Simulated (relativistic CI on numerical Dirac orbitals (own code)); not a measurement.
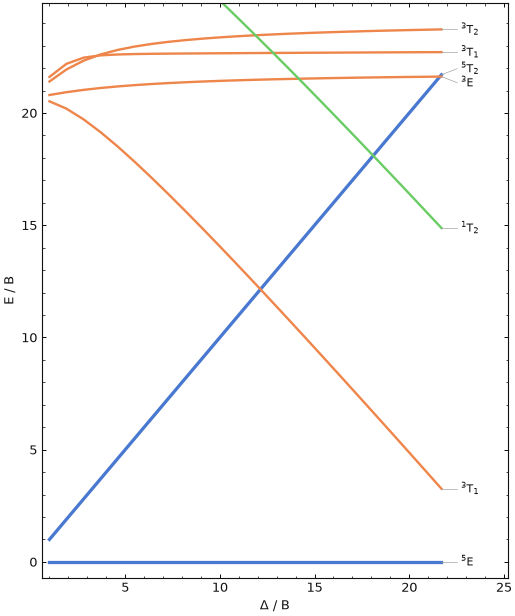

Term energies above the ground term against the cubic field splitting, with B = 770 cm⁻¹, C = 3,200 cm⁻¹. Parametric ligand-field model of a d shell (Racah B and C, crystal field, no spin-orbit coupling), computed by exact diagonalisation. Parity subscripts are left off.

For which dⁿ configuration and site is this Tanabe–Sugano diagram drawn?

d⁶ in a tetrahedral field (d⁴ in an octahedral field gives the same diagram). The ground term is ⁵E over the whole range. At Δ/B = 10.9 the lowest spin-allowed transitions from ⁵E go to ⁵T₂ at 8,390 cm⁻¹ (1190 nm).
